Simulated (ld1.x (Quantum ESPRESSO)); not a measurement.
**Pseudopotential generation for Rb: TM, PBEsol**

Task: generate the file, and judge it by its errors in other configurations, its logarithmic derivatives, its ghosts and its cutoff.

Method: ld1.x (Quantum ESPRESSO) 7.5, PBEsol, scalar-relativistic.

### 1 Settings

The settings as typed:

```json
{
  "element": "rubidium (Rb, Z = 37)",
  "type": "norm-conserving Troullier–Martins (Kleinman–Bylander form)",
  "frozen core": "[Kr]",
  "valence charge": "1",
  "reference configuration": "4d0 5s0.5 5p0 (charge +0.5)",
  "partial waves": "5s (bound): rc 3.20 bohr; 5p (bound, empty): rc 3.25 bohr; 4d (bound, empty): rc 4.20 bohr",
  "local potential": "the d channel",
  "core correction": "not asked for"
}
```

An earlier all-electron run gives the scale for the radii.

All-electron outer shells of the reference configuration (PBEsol, scalar-relativistic, ld1.x):

```csv
shell,level (eV),outermost node (bohr),outermost maximum (bohr)
4s,-34.56,0.62,1.25
4p,-18.62,0.64,1.42
5s,-4.04,1.78,4.06
5p,-2.19,2.17,5.55
4d,-1.59,0.70,3.37
```

### 2 Generation

Input file Rb.in:

```
 &input
   title='Rb', zed=37., rel=1, dft='PBESOL', iswitch=3,
   config='[Kr] 4d0 5s0.5 5p0',
   nld=3, rlderiv=4.55, eminld=-2.0, emaxld=5.0, deld=0.02
 /
 &inputp
   pseudotype=2, tm=.true., lloc=2,
   nlcc=.false.,
   file_pseudopw='Rb.UPF', file_wfcaegen='ae.wfc', file_wfcncgen='nc.wfc', file_beta='beta', file_chi='chi'
 /
3
5S  1  0   0.50   0.00  3.20  3.20  0.0
5P  2  1   0.00   0.00  3.25  3.25  0.0
4D  3  2   0.00   0.00  4.20  4.20  0.0
 &test
   configts(1)='4d0 5s0.5 5p0'
 /
```

Launch:

```sh
ld1.x < Rb.in > Rb.out
```

What the program wrote to Rb.out (without the banner and most projector matrices):

```text
     Program LD1 v.7.5
     --------------------------- All-electron run ----------------------------

     Rb
     scalar relativistic calculation

     atomic number is 37.00
     dft =PBESOL   lsd =0 sic =0 latt =0  beta=0.20 tr2=1.0E-14
     Exchange-correlation= PBESOL
                           (   1   4  10   8   0   0   0)
     mesh =1219 r(mesh) = 100.89517 a.u. xmin = -7.00 dx = 0.01250
     1 Ry =  13.60569312 eV, c = 137.03599908

     n l     nl                  e(Ry)          e(Ha)          e(eV)
     1 0     1S 1( 2.00)     -1104.3725      -552.1863    -15025.7535
     2 0     2S 1( 2.00)      -147.7016       -73.8508     -2009.5821
     2 1     2P 1( 6.00)      -130.9896       -65.4948     -1782.2039
     3 0     3S 1( 2.00)       -22.0661       -11.0330      -300.2240
     3 1     3P 1( 6.00)       -16.7079        -8.3540      -227.3226
     4 0     4S 1( 2.00)        -2.5402        -1.2701       -34.5614
     4 1     4P 1( 6.00)        -1.3684        -0.6842       -18.6176
     3 2     3D 1(10.00)        -7.8393        -3.9196      -106.6588
     4 2     4D 1( 0.00)        -0.1171        -0.0585        -1.5930
     5 0     5S 1( 0.50)        -0.2971        -0.1486        -4.0425
     5 1     5P 1( 0.00)        -0.1608        -0.0804        -2.1879

     final scf error:  8.0E-15 reached in  38 iterations

     Etot =   -5958.574056 Ry,   -2979.287028 Ha,  -81070.530057 eV

     Ekin =    6102.037337 Ry,    3051.018669 Ha,   83022.447435 eV
     Encl =  -14357.171316 Ry,   -7178.585658 Ha, -195339.267038 eV
     Eh   =    2494.026256 Ry,    1247.013128 Ha,   33932.955874 eV
     Exc  =    -197.466333 Ry,     -98.733166 Ha,   -2686.666328 eV

     normalization and overlap integrals

     s(1S/1S) =  1.000000  <r> =   0.0403  <r2> =    0.0022  r(max) =   0.0264
     s(2S/2S) =  1.000000  <r> =   0.1779  <r2> =    0.0373  r(max) =   0.1498
     s(2P/2P) =  1.000000  <r> =   0.1552  <r2> =    0.0294  r(max) =   0.1196
     s(3S/3S) =  1.000000  <r> =   0.5110  <r2> =    0.2999  r(max) =   0.4500
     s(3P/3P) =  1.000000  <r> =   0.5191  <r2> =    0.3150  r(max) =   0.4444
     s(4S/4S) =  1.000000  <r> =   1.4544  <r2> =    2.4135  r(max) =   1.2543
     s(4P/4P) =  1.000000  <r> =   1.7211  <r2> =    3.4379  r(max) =   1.4213
     s(3D/3D) =  1.000000  <r> =   0.5255  <r2> =    0.3385  r(max) =   0.3922
     s(4D/4D) =  1.000000  <r> =   5.2256  <r2> =   34.9499  r(max) =   3.3672
     s(5S/5S) =  1.000000  <r> =   4.8002  <r2> =   26.3075  r(max) =   4.0616
     s(5P/5P) =  1.000000  <r> =   6.5511  <r2> =   48.9351  r(max) =   5.5516

     ------------------------ End of All-electron run ------------------------

     --------------------- Generating NC pseudopotential ---------------------

      Generating local pot.: lloc=2, matching radius rcloc =   4.2000

      Wfc   5S  rcut= 3.203  Using Troullier-Martins method

      Wfc   5P  rcut= 3.284  Using Troullier-Martins method

     ------------------- End of pseudopotential generation -------------------

     [... the all-electron block is printed once more ...]


     Computing logarithmic derivative in   4.57383
     Message from routine run_pseudo:
     Warning: convergence not achieved
     Computing logarithmic derivative in   4.57383
     Computing the partial wave expansion
     R is outside the sphere for l=    0 j= 0.00
     R is outside the sphere for l=    1 j= 0.00
       no projector for channel:   2

     ---------------------- Testing the pseudopotential ----------------------

     Rb
     scalar relativistic calculation

     atomic number is 37.00   valence charge is  1.00
     dft =PBESOL   lsd =0 sic =0 latt =0  beta=0.20 tr2=1.0E-14
     mesh =1219 r(mesh) = 100.89517 xmin = -7.00 dx = 0.01250

     n l     nl             e AE (Ry)        e PS (Ry)    De AE-PS (Ry)
     3 2     4D   1( 0.00)       -0.11708       -0.11709        0.00000
     1 0     5S   1( 0.50)       -0.29712       -0.29712       -0.00000
     2 1     5P   1( 0.00)       -0.16081       -0.16081       -0.00000

     eps = 6.9E-11  iter =201

     Etot =   -5958.574056 Ry,   -2979.287028 Ha,  -81070.530057 eV
     Etotps =    -0.174331 Ry,      -0.087165 Ha,      -2.371890 eV

     Ekin =       0.055875 Ry,       0.027938 Ha,       0.760224 eV
     Encl =      -0.290484 Ry,      -0.145242 Ha,      -3.952241 eV
     Ehrt =       0.046878 Ry,       0.023439 Ha,       0.637808 eV
     Ecxc =      -0.071547 Ry,      -0.035773 Ha,      -0.973440 eV
     Epseu=       0.084947 Ry,       0.042473 Ha,       1.155759 eV

     ---------------------- End of pseudopotential test ----------------------
```

Wall time 2.5 s (1 thread of Neoverse-V1, shared host). (Generation and the later configuration tests together.)

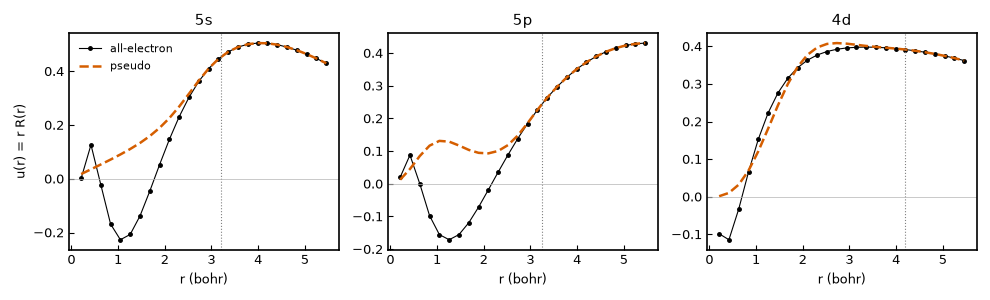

All-electron and pseudo partial waves (5s, 5p, 4d), with the matching radii dotted. The curves join 26 sampled radii, too few to resolve the innermost nodes.

### 3 Configuration tests

Input file Rb.test.in:

```
 &input
   title='Rb', zed=37., rel=1, dft='PBESOL', iswitch=2,
   config='[Kr] 4d0 5s0.5 5p0'
 /
 &test
   file_pseudo='Rb.UPF', nconf=5,
   configts(1)='4d0 5s0.5 5p0',
   configts(2)='4d0 5s1 5p0',
   configts(3)='4d0 5s0 5p1',
   configts(4)='4d1 5s0 5p0',
   configts(5)='4d0.5 5s0.5 5p0'
 /
```

Launch:

```sh
ld1.x < Rb.test.in > Rb.test.out
```

Rb.test.out, the pseudopotential blocks, each with the warnings that came before it:

```text
     Warning: convergence not achieved
     ---------------------- Testing the pseudopotential ----------------------

     Rb
     scalar relativistic calculation

     atomic number is 37.00   valence charge is  1.00
     dft =PBESOL   lsd =0 sic =0 latt =0  beta=0.20 tr2=1.0E-14
     mesh =1219 r(mesh) = 100.89517 xmin = -7.00 dx = 0.01250

     n l     nl             e AE (Ry)        e PS (Ry)    De AE-PS (Ry)
     3 2     4D   1( 0.00)       -0.11708       -0.11709        0.00000
     1 0     5S   1( 0.50)       -0.29712       -0.29712       -0.00000
     2 1     5P   1( 0.00)       -0.16081       -0.16081       -0.00000

     eps = 2.2E-11  iter =201

     Etot =   -5958.574056 Ry,   -2979.287028 Ha,  -81070.530057 eV
     Etotps =    -0.174331 Ry,      -0.087165 Ha,      -2.371890 eV

     Ekin =       0.055875 Ry,       0.027938 Ha,       0.760224 eV
     Encl =      -0.290484 Ry,      -0.145242 Ha,      -3.952241 eV
     Ehrt =       0.046878 Ry,       0.023439 Ha,       0.637808 eV
     Ecxc =      -0.071547 Ry,      -0.035773 Ha,      -0.973440 eV
     Epseu=       0.084947 Ry,       0.042473 Ha,       1.155759 eV

     ---------------------- End of pseudopotential test ----------------------

     Warning: convergence not achieved
     ---------------------- Testing the pseudopotential ----------------------

     Rb
     [...]
     n l     nl             e AE (Ry)        e PS (Ry)    De AE-PS (Ry)
     3 2     4D   1( 0.00)        0.00000        0.00000        0.00000
     1 0     5S   1( 1.00)       -0.16333       -0.16375        0.00043
     2 1     5P   1( 0.00)       -0.05418       -0.05203       -0.00215

     eps = 1.2E-11  iter =201

     Etot =   -5958.688803 Ry,   -2979.344401 Ha,  -81072.091264 eV
     Etotps =    -0.289594 Ry,      -0.144797 Ha,      -3.940131 eV
     dEtot_ae =      -0.114747 Ry
     dEtot_ps =      -0.115264 Ry,   Delta E=       0.000517 Ry

     [...]
     ---------------------- End of pseudopotential test ----------------------

     ---------------------- Testing the pseudopotential ----------------------

     Rb
     [...]
     n l     nl             e AE (Ry)        e PS (Ry)    De AE-PS (Ry)
     3 2     4D   1( 0.00)       -0.04370       -0.03551       -0.00819  !
     1 0     5S   1( 0.00)       -0.20920       -0.19696       -0.01223  !
     2 1     5P   1( 1.00)       -0.09748       -0.09581       -0.00166

     eps = 3.8E-15  iter = 17

     Etot =   -5958.579114 Ry,   -2979.289557 Ha,  -81070.598870 eV
     Etotps =    -0.181657 Ry,      -0.090828 Ha,      -2.471569 eV
     dEtot_ae =      -0.005058 Ry
     dEtot_ps =      -0.007326 Ry,   Delta E=       0.002269 Ry

     [...]
     ---------------------- End of pseudopotential test ----------------------

     ---------------------- Testing the pseudopotential ----------------------

     Rb
     [...]
     n l     nl             e AE (Ry)        e PS (Ry)    De AE-PS (Ry)
     3 2     4D   1( 1.00)       -0.04600       -0.04470       -0.00130
     1 0     5S   1( 0.00)       -0.20612       -0.19692       -0.00921  !
     2 1     5P   1( 0.00)       -0.09682       -0.09082       -0.00600  !

     eps = 1.9E-15  iter = 20

     Etot =   -5958.526314 Ry,   -2979.263157 Ha,  -81069.880499 eV
     Etotps =    -0.129323 Ry,      -0.064661 Ha,      -1.759525 eV
     dEtot_ae =       0.047742 Ry
     dEtot_ps =       0.045008 Ry,   Delta E=       0.002734 Ry

     [...]
     ---------------------- End of pseudopotential test ----------------------

     Warning: convergence not achieved
     ---------------------- Testing the pseudopotential ----------------------

     Rb
     [...]
     n l     nl             e AE (Ry)        e PS (Ry)    De AE-PS (Ry)
     3 2     4D   1( 0.50)       -0.02824       -0.02800       -0.00024
     1 0     5S   1( 0.50)       -0.19137       -0.18945       -0.00192
     2 1     5P   1( 0.00)       -0.08109       -0.07747       -0.00362

     eps = 6.1E-11  iter =201

     Etot =   -5958.606951 Ry,   -2979.303476 Ha,  -81070.977619 eV
     Etotps =    -0.208247 Ry,      -0.104123 Ha,      -2.833340 eV
     dEtot_ae =      -0.032895 Ry
     dEtot_ps =      -0.033916 Ry,   Delta E=       0.001021 Ry

     [...]
     ---------------------- End of pseudopotential test ----------------------
```

The tests as a table, with energies relative to 4d0 5s0.5 5p0. A star marks tests that logged a warning.

| valence configuration | charge | ΔE all-electron (eV) | error AE − PS (meV) |
| --- | --- | --- | --- |
| 4d0 5s1 5p0 * | 0 | -1.561 | +7.0 |
| 4d0 5s0 5p1 | 0 | -0.069 | +31 |
| 4d1 5s0 5p0 | 0 | 0.650 | +37 |
| 4d0.5 5s0.5 5p0 * | 0 | -0.448 | +14 |

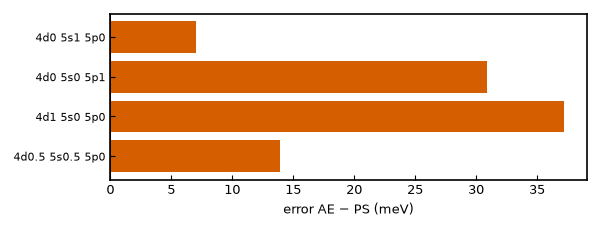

Error of the potential in each test configuration.

### 4 Logarithmic derivatives

Taken from the files of the generation run. The phase is arctan(r·u′/u) with u = r·R, unwrapped, with energies in Ry. A pole is an energy at which the radial function vanishes at the test radius. The pseudo phase is shifted by a multiple of π to meet the all-electron one at the reference energy. Levels narrower than the energy grid can be missing from the poles. The last column is the largest difference on the grid between −1 and +1 Ry.

```tsv
channel	radius (bohr)	reference (Ry)	poles AE	poles PS	window around the reference with phases within 0.05 rad (Ry)	largest difference near zero (rad)
s	4.57	-0.30	0.29, 3.03	-0.57, 0.31, 2.82	-0.5 to 1.1	3.135
p	4.57	-0.16	-1.36, 0.81, 3.68	0.09, 1.28	-1.3 to -0.1	3.035
d	4.57	-0.12	0.15, 1.91, 4.91	0.16, 2.21	below 0.5	0.793
```

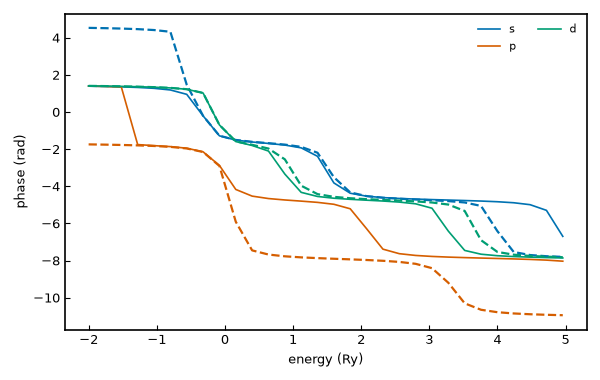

Phases by channel: all-electron solid, pseudo dashed.

### 5 Plane-wave convergence, by spherical Bessel functions

This step uses the generator's waves and projectors in a separate script. Basis: spherical Bessel functions vanishing at 20 bohr, q² up to the cutoff; potential fixed at the reference.

All-electron valence levels (Ry): 5s -0.2971, 5p -0.1608, 4d -0.1171. The lowest levels of each channel (Ry) by cutoff; the last column sums, over occupied levels, occupation times the distance from the level at 400 Ry. A positive value at high cutoff is not a bound level.

```tsv
cutoff (Ry)	s #1	s #2	p #1	d #1	f #1	Σ f·Δε (mRy)
6	-0.4419	-0.2953	-0.1528	-0.1084	0.0125	0.9
8	-0.5542	-0.2968	-0.1543	-0.1159	0.0125	0.2
10	-0.5599	-0.2968	-0.1567	-0.1169	0.0125	0.1
400	-0.5625	-0.2971	-0.1608	-0.1170	0.0125	0.0
```

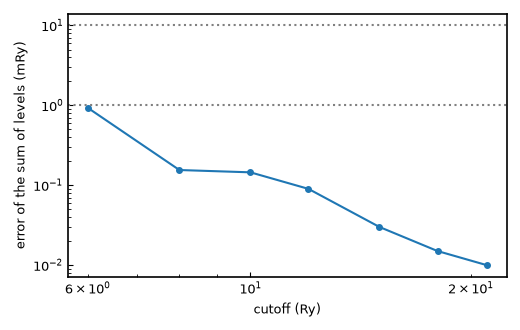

Occupation-weighted error of the valence levels against the cutoff; the dotted lines mark 10 and 1 mRy.

The sum stays within 10 mRy from 6 Ry or less and within 1 mRy from 6 Ry or less. The sum leaves out empty levels, which can need more. Ghost test: ghost state, bound below the all-electron valence or empty levels of the same l: s at -7.7 eV.

### 6 What came out

| quantity | value |
| --- | --- |
| cutoffs for 10 and 1 mRy, occupied levels | 6 Ry or less and 6 Ry or less |
| bound ghosts | s at -7.65 eV |
| largest test error (AE − PS) | +37 meV, for 4d1 5s0 5p0 |
| largest phase difference near zero energy, channels read | 3.135 rad |

**Reading.** A bound ghost (s) makes it unfit for use: electrons can fall into a state that the atom doesn't have. The worst unpolarised test, 4d1 5s0 5p0, is off by 37 meV on 0.6 eV; by total energies transferability rates as fair. It counts as soft on the atom at that tolerance, with 6 Ry or less needed at the looser tolerance. Near zero energy the largest phase difference among the channels read is 3.13 rad, in the s channel. A step near π is an extra or missing state, not a misfit of shape. The pseudo curves have poles with no partner nearby in the atom's: s at -0.57 Ry, p at 0.09 Ry. At positive energy that is a spurious or a displaced resonance.
